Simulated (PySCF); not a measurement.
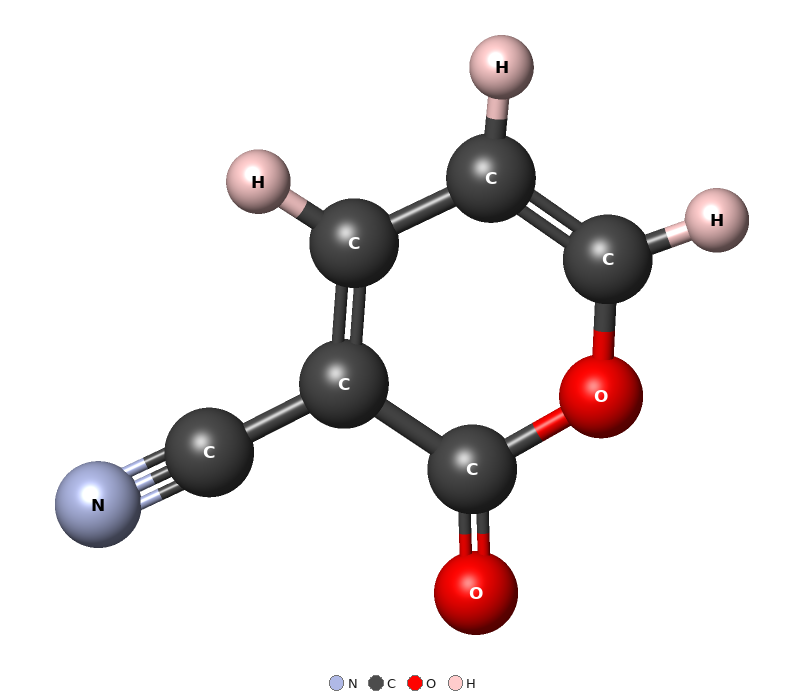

The geometry was computed by an optimisation with GFN2-xTB. No frequency run is at hand to confirm it as a minimum. Properties computed with CAM-B3LYP/def2-SVPD, gas phase (PySCF 2.14.0). Excitations: vertical, linear response.

What does the calculation give?

The species is C6H3NO2 (`N#Cc1cccoc1=O`).
- dipole moment: 7.43 D
- HOMO energy (Kohn–Sham orbital): −8.91 eV
- LUMO energy (Kohn–Sham orbital): −1.89 eV
- HOMO–LUMO gap: 7.03 eV
- mean static polarisability: 80.5 bohr³
- lowest vertical singlet excitation: 4.27 eV
- its oscillator strength: 0.215

The TDDFT CAM-B3LYP/def2-SVPD run behind this (12 atoms in its input) needed 36 s (wall time) on one thread (processor not recorded).
